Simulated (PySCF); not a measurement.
**C4CoFO4: density, localisation and related maps**

Input

```
{"job": {"kind": "uv", "xc": "B3LYP", "basis": "def2-SVPD", "ip": false, "nstates": 15}, "charge": 0, "multiplicity": 1}
Co     0.015158    -0.006218     0.072284
F      0.003839    -0.003165     1.918869
C      0.032481    -0.009561    -1.704030
O      0.043541    -0.011641    -2.840160
C      1.834510    -0.015198     0.299971
O      2.924771    -0.021803     0.611077
C     -0.899460     1.571245     0.267782
O     -1.455228     2.519170     0.547222
C     -0.910271    -1.576018     0.273995
O     -1.464692    -2.523581     0.557401
```

Command:

```sh
OMP_NUM_THREADS=1 python probes_run.py task.json out
```

Geometry: PBE0-D3(BJ)/def2-SVP.

These are results of PySCF 2.14.0, B3LYP/def2-SVPD, SCF density, gas phase, not measurements.

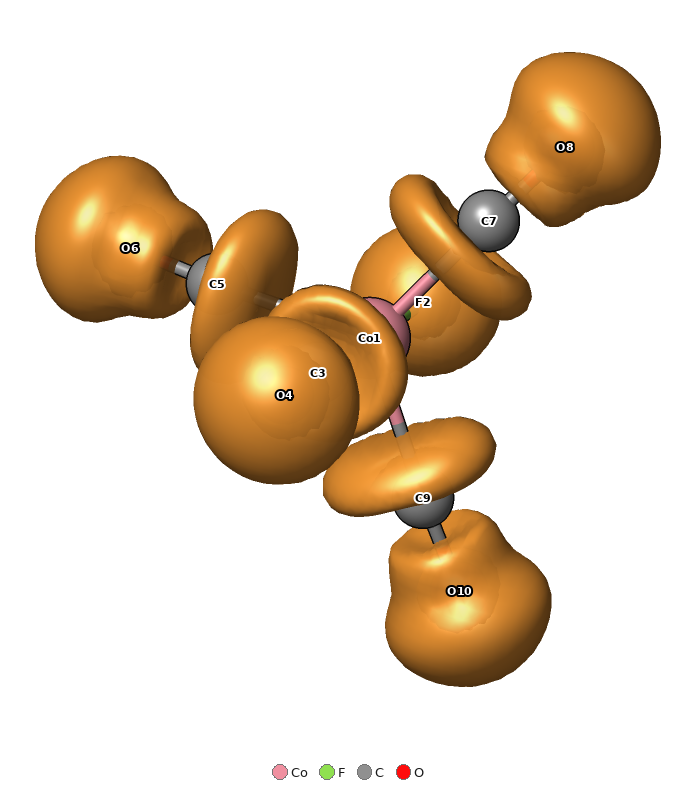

Figure 1. Isosurface of the electron localisation function at 0.75 (orange), seen at a tilt. Core shells and regions of very low density are left out.

### Identify the bonds, lone pairs and shells in this picture.

The surface consists of four lobes of the valence shell of C pointing towards Co (polar bonds), four regions on O in which the atom's valence shell and bonds are merged and one region wrapped around F (its valence shell). Profiles from the grid: C–O (1.13 Å): the ELF peaks at about 0.90 between the atoms; a multiple bond. C–Co (1.78 Å): the ELF peaks at about 0.90 in the valence shell of C, 0.5 Å from its nucleus, and is about 0.25 at the midpoint.

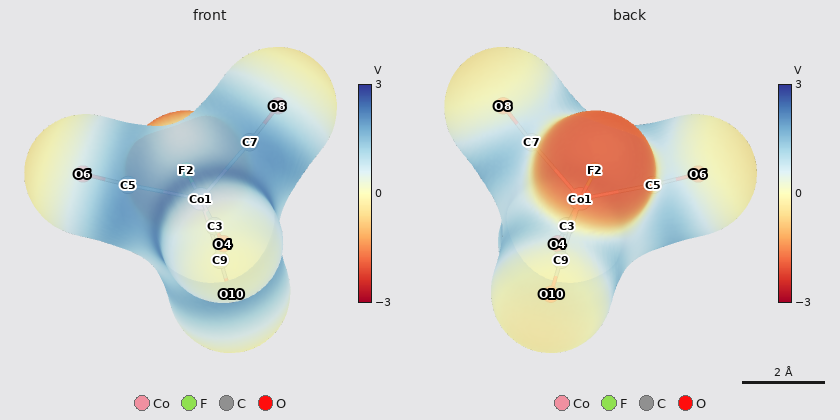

Figure 2. The molecular electrostatic potential painted on the density surface at 0.004 e/bohr³, seen from the front and from behind; red is negative and blue positive.

### Which sites attract a positive test charge, and which a negative one?

A positive charge is drawn to the negative regions and a negative charge to the positive ones. The most negative region (about −1.9 V) lies over F2, the most positive (about +2.2 V) over C3.

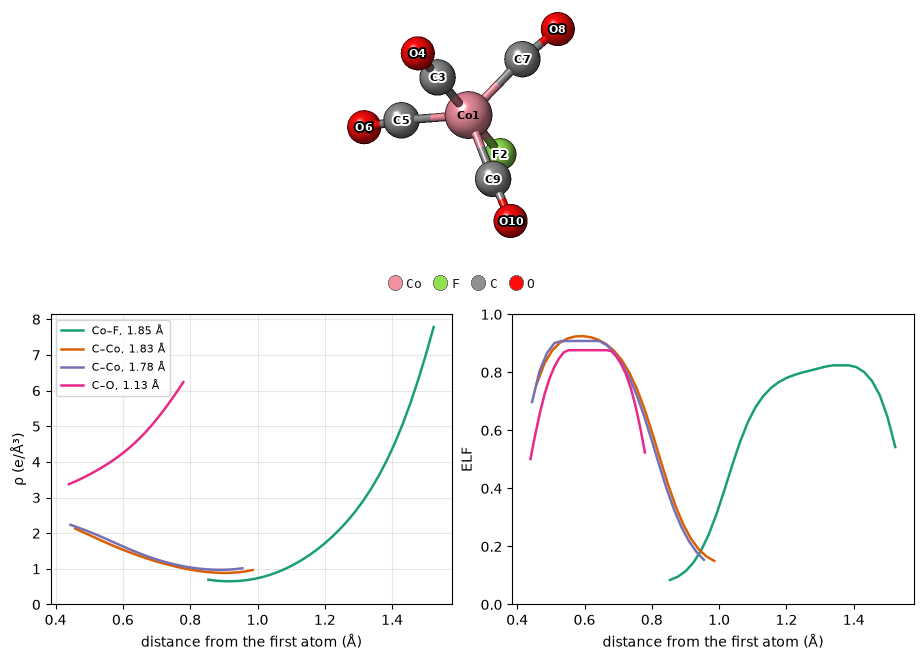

Figure 3. Electron density and electron localisation function along straight lines between neighbouring atoms. The curves leave out the atomic cores. The structure is drawn too.

### Compare the contacts.

Co–F (1.85 Å): the density is about 0.65 e/Å³ at the midpoint; the ELF peaks at about 0.80 in the valence shell of F, 0.5 Å from its nucleus, and is about 0.15 at the midpoint.
C–Co (1.83 Å): ρ at the midpoint is about 0.89 e/Å³; the ELF peaks at about 0.90 in the valence shell of C, 0.6 Å from its nucleus, and is about 0.25 at the midpoint.
C–Co (1.78 Å): ρ at the midpoint is about 0.97 e/Å³; the ELF peaks at about 0.90 in the valence shell of C, 0.5 Å from its nucleus, and is about 0.25 at the midpoint.
C–O (1.13 Å): the density is about 4 e/Å³ at the midpoint; the ELF peaks at about 0.90 between the atoms (a short, multiple covalent bond).

The TDDFT B3LYP/def2-SVPD run behind this (10 atoms in its input) took 93 s of wall time on one thread of Arm Neoverse V1, with a peak memory of 1.1 GiB. The host was shared with other jobs, which can slow a run.
